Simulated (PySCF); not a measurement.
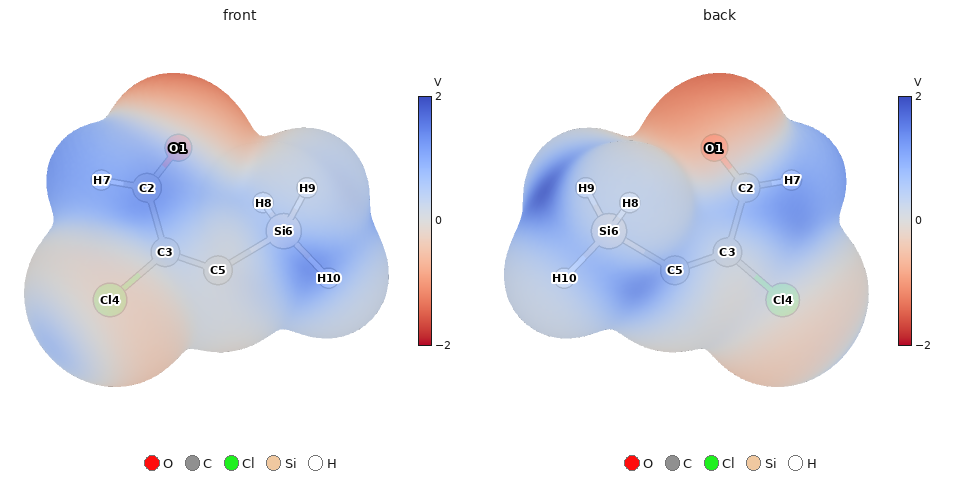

*C$_{3}$H$_{4}$ClOSi (SMILES O=C/C(Cl)=[C]\[SiH3]) (doublet). The molecular electrostatic potential painted on the density surface at 0.002 e/bohr³, seen from the front and from behind; the colour scale runs from red (negative) to blue (positive).*

Geometry: GFN2-xTB.

The calculation used PySCF 2.14.0, density-fitted response routines, UKS B3LYP, pcH-1 on C Cl H O Si, non-relativistic, mean-field spin-orbit, GIAO.

```xyz
10

O     0.7770    1.2481    1.0829
C     1.5094    0.6522    0.3450
C     1.0634   -0.3889   -0.6152
Cl    2.3671   -1.0714   -1.5620
C    -0.1890   -0.7405   -0.7182
Si   -1.7487   -0.2117    0.1407
H     2.5976    0.8277    0.3134
H    -1.5844   -0.5030    1.5636
H    -1.9590    1.2090   -0.1316
H    -2.8246   -1.0168   -0.4413
```

> Where is the surface potential most negative and most positive?

The most negative region (about −1.3 V) lies over O1, the most positive (about +1.6 V) over Si6. Cl4 shows a σ-hole: about +0.6 V at the tip opposite its bond, against about −0.1 V on its flanks. O1 is a likely acceptor of a hydrogen bond.

Cost: the PySCF run behind this (10 atoms in its input) took 38 s (wall time) on one thread of Arm Neoverse V2, with a peak memory of 0.7 GiB. The host was shared, so the time is rough.
